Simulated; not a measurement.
```sh
dft run in.yaml --threads 2 --pin off --events-out ev --progress --plain --max-ram 4352MiB
```

```yaml
crystal:
  periodic: [false, false, false]
  atoms:
    - {symbol: O, position_ang: [-1.312014, -0.199728, -0.958450]}
    - {symbol: Si, position_ang: [0.104711, 0.060243, -0.331223]}
    - {symbol: S, position_ang: [0.462104, -0.074537, 1.667427]}
    - {symbol: H, position_ang: [-2.146619, -0.438830, -0.540114]}
    - {symbol: H, position_ang: [1.128315, 0.405509, -1.321036]}
    - {symbol: H, position_ang: [1.763494, 0.247334, 1.483407]}
basis:
  gaussian: {orbitals: def2-TZVPP}
total_charge: 1
hamiltonian: {xc: pbe, dispersion: d4}
```

Describe the molecule in this file.

It has 6 atoms: 3 hydrogen, 1 oxygen, 1 sulfur and 1 silicon (H3OSSi(+)). Its SMILES string is `O[SiH+]S`. It has no ring. Among its groups: Si–H bond, Si–O bond. This geometry has Cs symmetry. All atoms lie on one plane. Coordination: 1 O bent; 1 Si trigonal planar; 1 S bent.

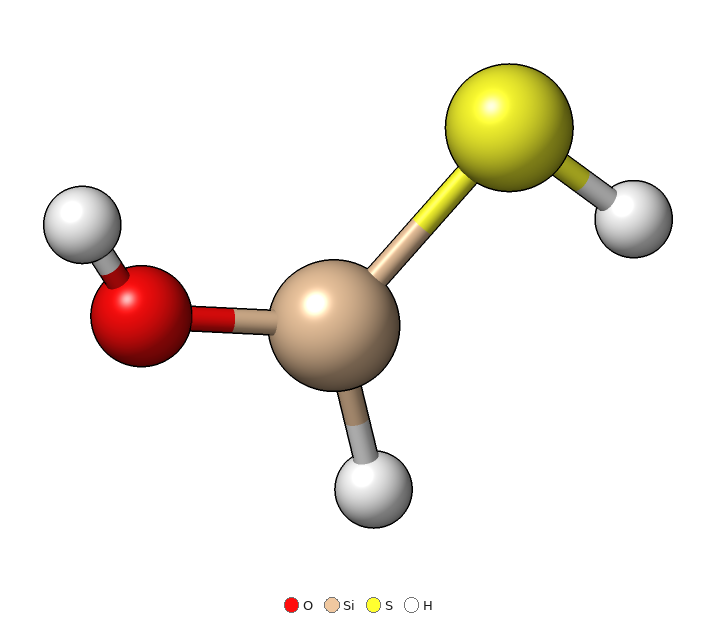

The PBE-D4/def2-TZVPP run behind this (6 atoms in its input) took 1.1 s of wall time on 2 threads of AMD EPYC 7R13. The host was shared with other jobs. The program was a development build.
